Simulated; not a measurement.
SnO: single-point calculation

SnO (disordered cell, 18 atoms in the cell), computed with DFT PBE+D3(BJ), scalar-relativistic, plane waves, PAW, no spin polarisation.

It belongs to a series of runs on one base structure; here: last frame at 3600 K on a finer mesh. Figures and captions count atoms from 1; the log counts them from 0 in places.

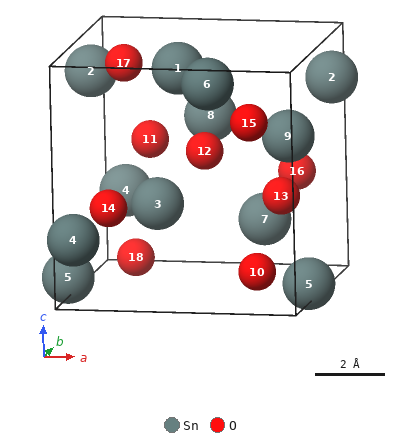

Fig. 1: The structure as given in the input (spheres-only view of the cell of the calculation, seen at an oblique angle; atoms are numbered from 1 in the order of the input).

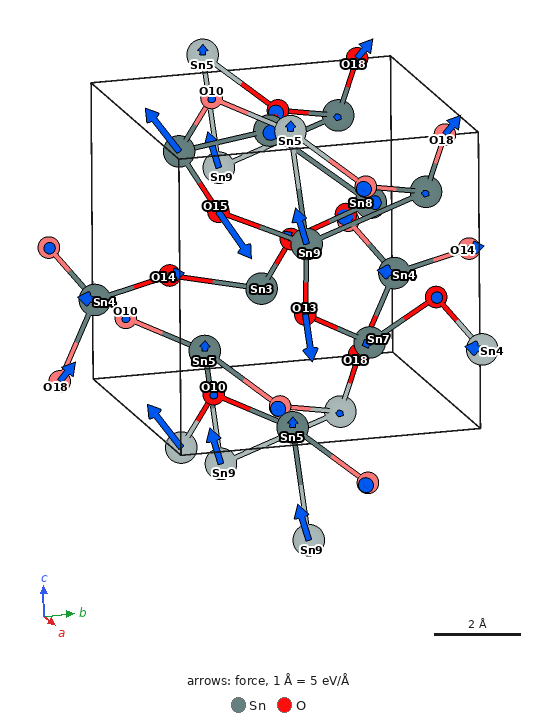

Fig. 2: Forces on the atoms as blue arrows (ball-and-stick view of the cell of the calculation, seen slightly off an axis; neighbours outside the cell are drawn fainter; atoms are numbered from 1 in the order of the input); the smallest are left out. The largest act on O15 (7.25 eV/Å); Sn6 (6.90 eV/Å); O13 (6.01 eV/Å); Sn9 (4.61 eV/Å), among others. The geometry is not a stationary point of this energy.

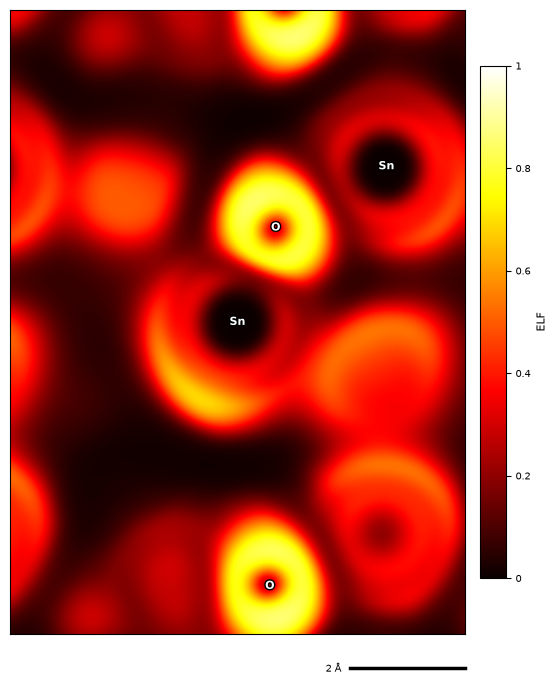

Fig. 3: Electron localisation function on the (101) plane of the calculation cell. Sn–O (1.78 Å): the ELF is about 0.25 at the midpoint; a polar contact without a shared pair, in a metal. The fields are those of the smooth PAW valence density.

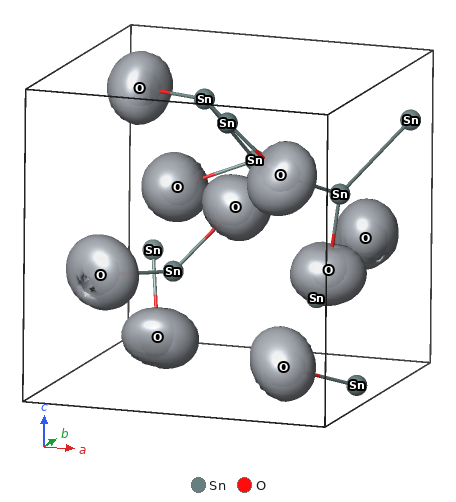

Fig. 4: Isosurface of the electron localisation function at 0.75 (grey), seen slightly off an axis. Core shells and regions of very low density are left out. Sticks mark near contacts. The outline is the calculation cell. Profiles from the grid: Sn–O (1.78 Å): the ELF is about 0.25 at the midpoint; no shared pair; the contact is polar. Sn–Sn (2.88 Å): the ELF is about 0.55 at the midpoint; no localised pair between them.

These pictures come from the run below.

### The input
```yaml
crystal:
  lattice:
    - [7.068323, 0.244929, -0.08656]
    - [0.244929, 7.226276, 0.098557]
    - [-0.08656, 0.098557, 7.177885]
  atoms:
    - { symbol: Sn, position: [0.4292282809, 0.4690178453, 0.9070258371] }
    - { symbol: Sn, position: [0.9872124359, 0.8276838996, 0.8114260714] }
    - { symbol: Sn, position: [0.3313111718, 0.4677158977, 0.348095014] }
    - { symbol: Sn, position: [0.0852053123, 0.9828283354, 0.2903274343] }
    - { symbol: Sn, position: [0.971692783, 0.3814059404, 0.0526375629] }
    - { symbol: Sn, position: [0.6305152215, 0.1086577789, 0.9211115784] }
    - { symbol: Sn, position: [0.7208551725, 0.7137165682, 0.2443428336] }
    - { symbol: Sn, position: [0.4884186601, 0.7883918214, 0.6497678019] }
    - { symbol: Sn, position: [0.8832588869, 0.4583729138, 0.641812184] }
    - { symbol: O, position: [0.8056383645, 0.1670567786, 0.1413478138] }
    - { symbol: O, position: [0.237124601, 0.7785600958, 0.5473778985] }
    - { symbol: O, position: [0.5223637444, 0.5110146819, 0.560827557] }
    - { symbol: O, position: [0.8473631046, 0.4629689341, 0.3940730434] }
    - { symbol: O, position: [0.185585467, 0.2035403947, 0.3788668761] }
    - { symbol: O, position: [0.7797875236, 0.1950139125, 0.7479334387] }
    - { symbol: O, position: [0.8154218688, 0.9089711696, 0.4044310971] }
    - { symbol: O, position: [0.1817404825, 0.5701393337, 0.9021222567] }
    - { symbol: O, position: [0.151612795, 0.844183161, 0.0451858451] }
basis:
  ecutwfc: 420
kpoints:
  mp_grid: { grid: [3, 3, 3] }
hamiltonian:
  xc: pbe
  dispersion: d3bj
scf:
  occupations: { method: fermi_dirac, width: 0.3102 }
output:
  forces: true
  stress: true
  eigenvalues: true
  populations: true
  write_density: true
  write_potential: true
  elf: true
  volumetric_format: npy
```

Command:
```bash
dft run input.yaml --threads 2 --pin off --max-ram 5120MiB --backend cpu --events-out ev --progress --plain --runs-dir out
```

### Output
```
band count auto-derived: 119 (N_el = 180.0; filled up to band 90; 108 by the electrons, moments and atoms)
Engine: dft, x86_64-unknown-linux-gnu
Pseudopotentials: kind: paw
Pseudopotential: Sn, paw, valence charge 14, recommended cutoff 420 eV (normal), Sn.paw
Pseudopotential: O, paw, valence charge 6, recommended cutoff 420 eV (normal), O.paw
Functional definition: PBE
  parameter kappa = 0.804
  parameter beta = 0.06672455060314922
  exchange = pbe_x(kappa = kappa, mu = beta*pi^2/3)
  correlation = pbe_c(beta = beta)
Crystal: 18 atoms, lattice volume = 366.072 Å³
Basis set: ecut = 420 eV, 7129 PW (Γ), exchange–correlation on 96×100×96 points (8 copies of the dense FFT grid, shifted against one another)
Bands: 119, of which v1, the nominal top of the filled ones, is band 90 counted from 1 (89 counted from 0)
Symmetry: 1 space group operations
Space group: P1 (ITA 1), of the structure as read, at distance tolerance 7.2e-5 Å
k-points: 14 of 27 (time reversal used)
Non-local potential: Sn, projectors of the file, l = 0: 2, l = 1: 2, l = 2: 2, l = 3: 2
Non-local potential: O, projectors of the file, l = 0: 2, l = 1: 2, l = 2: 1
PAW form: soft (Blöchl's): semilocal exchange-correlation on the pseudo side does not see the compensation charge
PAW one-centre angular grid: Sn, 590 points (default); XC on 64 Gauss nodes
PAW one-centre angular grid: O, 110 points (default); XC on 64 Gauss nodes
Initial density: superposition of atomic densities (neutral atoms: chi_scale 0, normalization atom), corrected by the library's trained network
Initial wavefunctions: pseudopotential atomic-orbital guess
Functional: x = pbe(κ = 0.804, μ = 0.2195149727645171), c = pbe(β = 0.06672455060314922)
SCF iter   1: F=—  HF=-59317.190606 eV  |F-HF|=—  |Δ(HF+E_count)|=         —  Δρ=4.64e-3  dr2=1.18e-1  ethr=1.77e-3  ⟨swp⟩=7.1  Hψ=7356  notcnv=0
preconditioner: auto → LDOS  [metal: Δε(μ)=0.104 eV  Ē_g=18.745 eV  σ=0.310 eV  W_gap=0.08  n_scr=82 (ndim 8)  ℏωp=26.0 eV  f_vac=0.104  D(μ)=4.65/eV (n_scr^D=22)  β→1.0]
SCF iter   2: F=—  HF=-59317.184016 eV  |F-HF|=—  |Δ(HF+E_count)|=   6.59e-3  Δρ=2.43e-3  dr2=2.58e-2  ethr=6.55e-5  ⟨swp⟩=2.4  Hψ=3268  notcnv=0
SCF iter   3: F=—  HF=-59317.179185 eV  |F-HF|=—  |Δ(HF+E_count)|=   4.83e-3  Δρ=7.04e-4  dr2=2.90e-3  ethr=1.43e-5  ⟨swp⟩=2.0  Hψ=2938  notcnv=0
SCF iter   4: F=—  HF=-59317.178581 eV  |F-HF|=—  |Δ(HF+E_count)|=   6.04e-4  Δρ=1.82e-4  dr2=1.26e-4  ethr=1.61e-6  ⟨swp⟩=2.0  Hψ=2937  notcnv=0
SCF iter   5: F=—  HF=-59317.178574 eV  |F-HF|=—  |Δ(HF+E_count)|=   6.71e-6  Δρ=4.27e-5  dr2=1.00e-5  ethr=7.02e-8  ⟨swp⟩=2.1  Hψ=2928  notcnv=0
SCF iter   6: F=—  HF=-59317.178527 eV  |F-HF|=—  |Δ(HF+E_count)|=   4.72e-5  Δρ=1.60e-5  dr2=1.11e-6  ethr=5.56e-9  ⟨swp⟩=2.0  Hψ=3055  notcnv=0
SCF iter   7: F=—  HF=-59317.178527 eV  |F-HF|=—  |Δ(HF+E_count)|=   2.83e-7  Δρ=5.26e-6  dr2=1.10e-7  ethr=6.16e-10  ⟨swp⟩=2.0  Hψ=2932  notcnv=0
SCF iter   8: F=-59317.178527 eV  HF=-59317.178527 eV  |F-HF|=4.80e-10  |Δ(HF+E_count)|=   2.86e-8  Δρ=1.37e-6  dr2=7.74e-9  ethr=5.56e-11  ⟨swp⟩=11.3  Hψ=11115  notcnv=0
SCF 1 converged in 8 iterations: F = -59317.178527 eV  dr2 = 7.74e-9
  greatest PAW one-centre occupation: 0.993 electrons in one spin orbital (limit 2), on the Sn atom at site 3 (counted from 0), in its partial waves of l = 2
SCF converged after 8 iterations
Free energy (F): -59317.178527 eV
Harris-Foulkes:  -59317.178527 eV  (|F-HF|=4.80e-10)
Internal energy: -59315.674163 eV  (E = F + TS)
E sigma→0 (E₀):  -59316.426345 eV
Entropy (-TS):   -1.504364 eV (-83.576 meV/atom)
Fermi energy:    7.669414 eV
--- Per-component energies (eV) ---
  E_band       = -1190.373973
  E_kinetic    = 3254.347581
  E_local      = -14215.620528  (includes V_loc(G=0)·N_el)
  E_nonlocal   = 148.696000
  E_hartree    = 7426.347282
  E_xc         = -4102.632647
  E_vxc        = -1705.176511  (∫ρ·V_xc dr)
  E_paw        = -38654.369415  (= ΣΔE_a)
  E_vpaw       = -3525.335813  (= ΣTr[D̂ρ^β])
  E_aug_tail   = 0.021541  (compensation charges beyond the density's cutoff)
  E_ewald      = -13168.843293
  E_disp       = -3.620684  (pairwise vdW)
  E_smearing   = -1.504364  (= −TS)
  E_closure    = 0.000000  (closes the sum)
  Σ components = -59317.178527   (vs F -59317.178527, Δ=0.00e0)
--- Forces (eV/Å), atoms counted from 1 ---
  atom   1  Sn     3.09553775    -0.47918872     0.25470575
  atom   2  Sn     0.50084958    -0.34640063    -0.54572528
  atom   3  Sn    -0.37609408    -0.21635467    -0.03728998
  atom   4  Sn    -1.69560758    -1.74044139     0.07846650
  atom   5  Sn    -0.58429803     0.21823099     1.17006474
  atom   6  Sn    -4.31467296    -2.95018809     4.50753258
  atom   7  Sn    -0.55879785    -0.83393862    -0.46993797
  atom   8  Sn     2.08178114     0.82863970     0.45653785
  atom   9  Sn    -0.54680223    -1.15347243     4.42656639
  atom  10  O      0.76537359    -0.15844640    -0.20693455
  atom  11  O     -3.08262018     0.55651440    -1.56879234
  atom  12  O     -0.08505560    -0.76207338     1.06461047
  atom  13  O     -0.07612003     0.76868757    -5.95893553
  atom  14  O      1.08735716     1.60479033     0.46230528
  atom  15  O      4.63149247     2.74912115    -4.85210068
  atom  16  O      1.59276986    -0.18197019     0.23261243
  atom  17  O     -2.52264569     0.08926637    -1.30262749
  atom  18  O      0.08757884     2.00724522     2.28903909
  max |Σ_I F_I| component: 9.72e-5 eV/Å
--- Stress (GPa, compression-positive) ---
        6.063849       1.233197      -0.073283
        1.233197       4.440916      -0.009509
       -0.073283      -0.009508       7.149871
  P = ⅓ Tr σ = 5.8849 GPa (58.849 kbar)
--- Band table (eV; the first three rows and the last of 14) ---
  k-point 0: bands = ["-14.7931", "-14.6927", "-14.5961", "-14.5525", "-14.4198", "-14.3212", "-14.2958", "-14.2216", "-14.2098", "-14.2023", "-14.1430", "-14.1347", "-14.1074", "-14.0962", "-14.0678", "-14.0277", "-14.0069", "-13.9976", "-13.9858", "-13.9833", "-13.9637", "-13.9453", "-13.9276", "-13.9247", "-13.9126", "-13.9044", "-13.8832", "-13.8753", "-13.8646", "-13.8541", "-13.8328", "-13.8151", "-13.8092", "-13.8022", "-13.7830", "-13.7754", "-13.7173", "-13.7139", "-13.7087", "-13.6819", "-13.6487", "-13.5797", "-13.4763", "-13.4422", "-13.3524", "-11.1666", "-10.7414", "-10.6315", "-10.1764", "-10.0994", "-9.9473", "-9.7925", "-9.7325", "-9.4189", "-0.9936", "-0.6898", "-0.6291", "-0.1853", "-0.0046", "0.4557", "0.9517", "1.2968", "1.4223", "2.2765", "2.5475", "2.6637", "2.7691", "3.0093", "3.1415", "3.4743", "3.5789", "3.8109", "3.9246", "4.0178", "4.3201", "4.4644", "4.6505", "4.7773", "4.8702", "5.0814", "5.2493", "5.4124", "5.4565", "5.6139", "5.6636", "5.9491", "6.1664", "6.4465", "6.9408", "7.2860", "8.1827", "8.3298", "8.8075", "8.8859", "9.1163", "9.4344", "9.8867", "10.1599", "10.6240", "10.7017", "11.1488", "11.5237", "11.7508", "11.9134", "12.4077", "12.7190", "12.7556", "12.8796", "13.4190", "13.5955", "13.9422", "14.0749", "14.4431", "14.5792", "14.9571", "15.2953", "15.5620", "15.7401", "15.9702"]
  k-point 1: bands = ["-14.7890", "-14.6940", "-14.5963", "-14.5519", "-14.4160", "-14.3194", "-14.2995", "-14.2252", "-14.2095", "-14.2006", "-14.1412", "-14.1317", "-14.1089", "-14.0958", "-14.0688", "-14.0308", "-14.0096", "-13.9963", "-13.9870", "-13.9806", "-13.9635", "-13.9449", "-13.9303", "-13.9252", "-13.9117", "-13.9054", "-13.8832", "-13.8784", "-13.8660", "-13.8491", "-13.8352", "-13.8163", "-13.8108", "-13.8005", "-13.7833", "-13.7713", "-13.7173", "-13.7156", "-13.7092", "-13.6818", "-13.6475", "-13.5806", "-13.4765", "-13.4422", "-13.3525", "-11.1220", "-10.7824", "-10.6148", "-10.2459", "-10.0989", "-9.9420", "-9.8121", "-9.6952", "-9.3960", "-1.1001", "-0.9309", "-0.5709", "-0.1137", "0.2416", "0.5214", "1.0820", "1.3778", "1.5001", "2.1845", "2.4387", "2.7182", "2.8768", "3.0159", "3.1576", "3.3305", "3.4713", "3.8190", "3.9948", "4.1288", "4.3309", "4.4148", "4.5995", "4.7099", "4.7704", "5.0889", "5.1567", "5.3221", "5.4381", "5.5759", "5.6443", "5.7570", "6.2014", "6.3822", "6.7926", "7.5967", "8.1034", "8.3703", "8.7501", "8.9654", "9.2048", "9.4850", "10.0749", "10.1999", "10.6138", "10.7231", "11.3207", "11.5270", "11.7204", "11.8747", "12.1458", "12.6112", "12.8458", "13.1100", "13.5186", "13.5737", "13.8437", "13.9557", "14.3125", "14.7539", "14.8408", "15.1921", "15.5642", "15.6339", "15.9906"]
  k-point 2: bands = ["-14.7935", "-14.6943", "-14.5965", "-14.5511", "-14.4177", "-14.3217", "-14.2971", "-14.2212", "-14.2080", "-14.2024", "-14.1414", "-14.1365", "-14.1085", "-14.0946", "-14.0700", "-14.0280", "-14.0042", "-13.9974", "-13.9889", "-13.9812", "-13.9664", "-13.9448", "-13.9297", "-13.9251", "-13.9110", "-13.9030", "-13.8831", "-13.8709", "-13.8662", "-13.8526", "-13.8348", "-13.8175", "-13.8089", "-13.8031", "-13.7834", "-13.7754", "-13.7183", "-13.7123", "-13.7086", "-13.6820", "-13.6469", "-13.5796", "-13.4765", "-13.4423", "-13.3524", "-11.1341", "-10.8037", "-10.5749", "-10.2254", "-10.1636", "-9.8869", "-9.7865", "-9.7038", "-9.4287", "-1.1508", "-0.7238", "-0.4793", "-0.2227", "0.1878", "0.4797", "0.9918", "1.1403", "1.2696", "2.3310", "2.4994", "2.8307", "2.9054", "2.9921", "3.1668", "3.4109", "3.5841", "3.7362", "3.9576", "4.1689", "4.3159", "4.4568", "4.6310", "4.7803", "4.8776", "5.0798", "5.2314", "5.2797", "5.4076", "5.5544", "5.7951", "5.8991", "6.0832", "6.6197", "6.8040", "7.3458", "7.9998", "8.3266", "8.7430", "8.9507", "9.0370", "9.3897", "9.9563", "10.3920", "10.5691", "10.9033", "11.0203", "11.2966", "11.8000", "12.0773", "12.3369", "12.4670", "12.7478", "13.1087", "13.3830", "13.7203", "13.8610", "13.9942", "14.2506", "14.5110", "14.9845", "15.2811", "15.4791", "15.6487", "15.8748"]
  k-point 13: bands = ["-14.7889", "-14.6967", "-14.5958", "-14.5529", "-14.4148", "-14.3199", "-14.2964", "-14.2306", "-14.2072", "-14.2010", "-14.1401", "-14.1307", "-14.1077", "-14.0958", "-14.0581", "-14.0286", "-14.0134", "-13.9956", "-13.9867", "-13.9801", "-13.9668", "-13.9460", "-13.9363", "-13.9245", "-13.9141", "-13.9002", "-13.8838", "-13.8776", "-13.8650", "-13.8465", "-13.8409", "-13.8184", "-13.8093", "-13.8023", "-13.7837", "-13.7721", "-13.7191", "-13.7149", "-13.7078", "-13.6817", "-13.6465", "-13.5798", "-13.4766", "-13.4421", "-13.3524", "-11.0787", "-10.8153", "-10.5797", "-10.2926", "-10.1435", "-9.9085", "-9.8094", "-9.7390", "-9.3474", "-1.5424", "-0.6939", "-0.4017", "0.0962", "0.3286", "0.5721", "0.9166", "1.2546", "1.5527", "2.2642", "2.3736", "2.7278", "2.9219", "3.0382", "3.1181", "3.4036", "3.5779", "3.7561", "3.9258", "4.0686", "4.2553", "4.4308", "4.5422", "4.7415", "4.8881", "5.0113", "5.0970", "5.3214", "5.3853", "5.5333", "5.6985", "5.8467", "6.3201", "6.4199", "6.7908", "7.6478", "7.7418", "8.2319", "8.5424", "9.2141", "9.4759", "9.6028", "9.8341", "10.2713", "10.7505", "10.8057", "11.1036", "11.3410", "11.6744", "11.8302", "12.1682", "12.4285", "12.8341", "13.0394", "13.2498", "13.4199", "13.7046", "14.0973", "14.3289", "14.6933", "14.9505", "15.1421", "15.2483", "15.5892", "15.7339"]
--- Löwdin populations: 18 sites ---
  site symbol       q [e]
     0     Sn     13.3968
     1     Sn     13.1852
     2     Sn     13.1343
     3     Sn     12.6143
     4     Sn     13.2415
     5     Sn     13.2268
     6     Sn     13.3084
     7     Sn     13.2057
     8     Sn     13.0160
     9      O      6.7516
    10      O      6.7581
    11      O      6.7513
    12      O      6.7602
    13      O      6.7886
    14      O      6.8008
    15      O      6.7266
    16      O      6.7405
    17      O      6.7515
  spilling = 0.004676 (of n_electrons = 180.000000)
```

### File populations.tsv
```
# site	symbol	l	j	q
# orbitals = lowdin
# n_electrons = 180.000000
# spilling = 0.004676
0	Sn	0_5S	-	1.499479
0	Sn	1_5P	-	1.913183
0	Sn	2_4D	-	9.984168
1	Sn	0_5S	-	1.679817
1	Sn	1_5P	-	1.512698
1	Sn	2_4D	-	9.992715
2	Sn	0_5S	-	1.663924
2	Sn	1_5P	-	1.477313
2	Sn	2_4D	-	9.993091
3	Sn	0_5S	-	1.194145
3	Sn	1_5P	-	1.432021
3	Sn	2_4D	-	9.988175
4	Sn	0_5S	-	1.670989
4	Sn	1_5P	-	1.576291
4	Sn	2_4D	-	9.994193
5	Sn	0_5S	-	1.406871
5	Sn	1_5P	-	1.839586
5	Sn	2_4D	-	9.980384
6	Sn	0_5S	-	1.588299
6	Sn	1_5P	-	1.728909
6	Sn	2_4D	-	9.991155
7	Sn	0_5S	-	1.545419
7	Sn	1_5P	-	1.672533
7	Sn	2_4D	-	9.987766
8	Sn	0_5S	-	1.462392
8	Sn	1_5P	-	1.571963
8	Sn	2_4D	-	9.981603
9	O	0_2S	-	1.807297
9	O	1_2P	-	4.944274
10	O	0_2S	-	1.807268
10	O	1_2P	-	4.950813
11	O	0_2S	-	1.807974
11	O	1_2P	-	4.943350
12	O	0_2S	-	1.761187
12	O	1_2P	-	4.999040
13	O	0_2S	-	1.789468
13	O	1_2P	-	4.999136
14	O	0_2S	-	1.750907
14	O	1_2P	-	5.049886
15	O	0_2S	-	1.826660
15	O	1_2P	-	4.899935
16	O	0_2S	-	1.785133
16	O	1_2P	-	4.955412
17	O	0_2S	-	1.816153
17	O	1_2P	-	4.935343
```

### Summary

- outcome: converged
- electrons treated: 180
- free energy: −59317.1785 eV
- Fermi energy: 7.669 eV
- gap on the k-point mesh: none (metallic)
- pressure: 5.88 GPa
- largest force (length of the vector): 7.249 eV/Å
- hardware: 2 threads of Intel Xeon @ 2.70GHz, 189 GiB of memory available, shared host
- wall time: 55 s (CPU time 1.8 min)
- peak memory: 1 GiB
